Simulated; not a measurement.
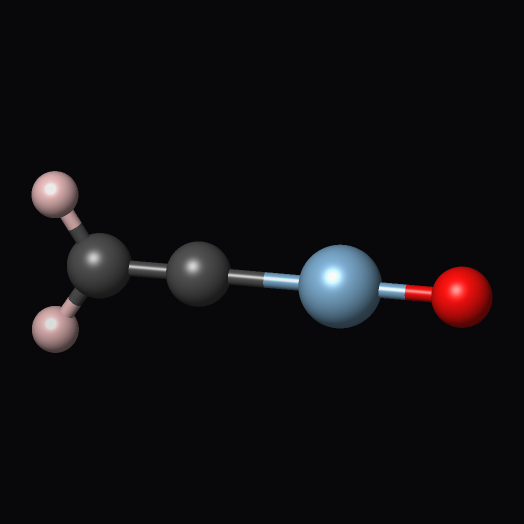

The picture shows a molecular structure as a ball-and-stick model. Colours: carbon dark grey, oxygen red, aluminium light blue, hydrogen pink.

State: neutral, doublet. The geometry was computed by an optimisation with PBE0-D4/def2-TZVP. No frequency run is at hand to confirm it as a minimum.

**Give the formula.**

C₂H₂AlO, 6 atoms: 2 carbon, 2 hydrogen, 1 aluminium and 1 oxygen.

**How many bonds of each kind are drawn?**

2 C–H, 1 C–C, 1 Al–O, 1 C–Al. Sticks follow a distance rule.

The parts below concern this one geometry. Atoms keep their numbers from picture to picture.

## Shape

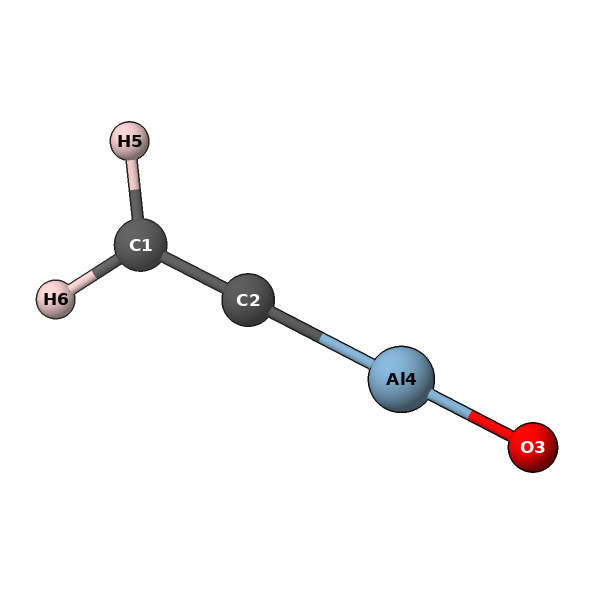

The atoms are numbered. No frequency run is at hand to confirm it as a minimum.

Which atoms are bonded, and how long are the bonds?

```tsv
bond	length (Å)
C1–C2	1.302
C1–H5	1.092
C1–H6	1.092
C2–Al4	1.859
O3–Al4	1.596
```

## Dipole moment

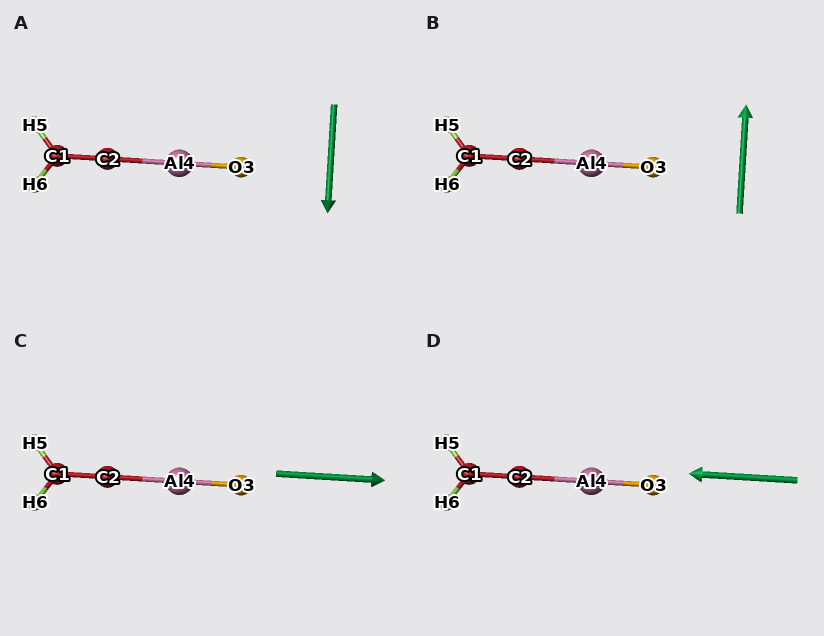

The same molecule four times, each with an arrow. No frequency run is at hand to confirm it as a minimum. Properties computed with UKS PBE0-D4/def2-TZVP.

**Which arrow points along the dipole moment, from the negative to the positive end?**

D. The dipole moment is 6.21 D; it points from the side of O3 to the side of H5, H6 (the outermost atoms at the two ends).

## Electronic properties

No frequency run is at hand to confirm it as a minimum. Properties computed with UKS PBE0-D4/def2-TZVPP.

What does the calculation give?

- HOMO energy (Kohn–Sham orbital): −7.15 eV
- ⟨S²⟩ of the determinant: 0.762

## Charges

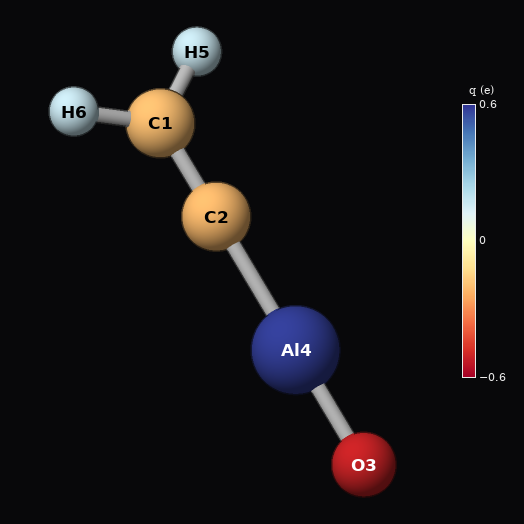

Atoms are coloured by their Mulliken charges. No frequency run is at hand to confirm it as a minimum. Method: UKS PBE0-D4/def2-TZVP.

**Which atom carries the highest charge (most positive or least negative)?**

Al4 (0.58 e).

**And the lowest?**

O3 (−0.51 e).

List the Mulliken charges.

```
atom  value (e)
  C1      −0.19
  C2      −0.21
  O3      −0.51
 Al4       0.58
  H5       0.16
  H6       0.16
```

Mulliken values depend strongly on the basis set and can even reverse the polarity of a bond.

Wall-clock times with 6 atoms in the input: PBE0-D4/def2-TZVPP, 6.5 s; PBE0-D4/def2-TZVP, 35 s. They ran on 2 threads of Arm Neoverse N1. Launch command: `dft run in.yaml --threads 2 --pin off --events-out ev --progress --plain --max-ram 4352MiB`. Each time covers all that its run computed. The hosts were shared with other jobs. The program was a development build.
